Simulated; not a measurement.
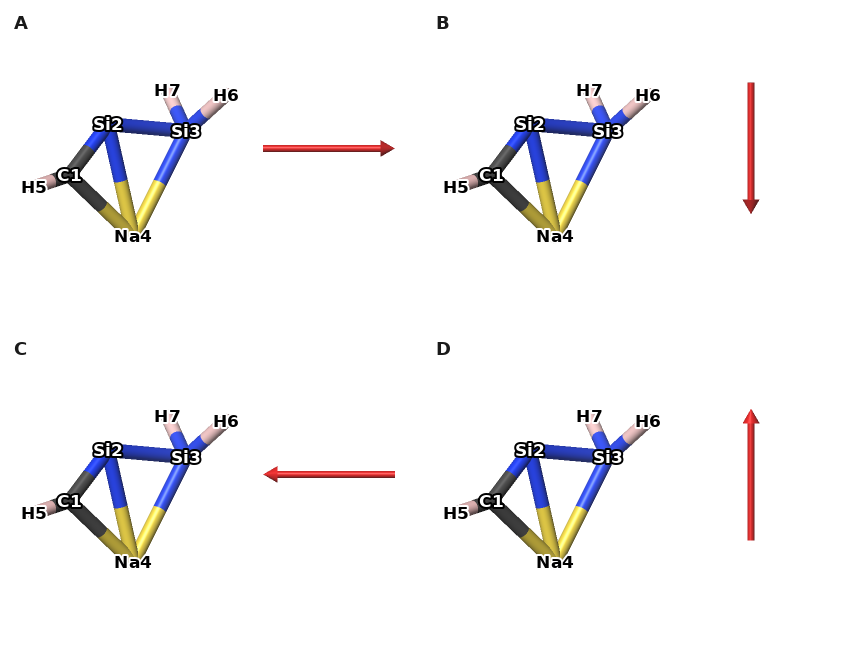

The same molecule four times, each with an arrow. Computed geometry: PBE-D4/def2-SVP optimisation. No frequency run is at hand to confirm it as a minimum. Method: RKS PBE-D4/def2-SVP.

**Which arrow points along the dipole moment, from the negative to the positive end?**

B. The dipole moment is 5.56 D; it points from the side of H6, H7 to the side of Na4 (the outermost atoms at the two ends).

The run behind this (7 atoms in its input) took 13 s of wall time on 2 threads of Arm Neoverse V2. The host was shared, so the time is rough. The program was a development build.
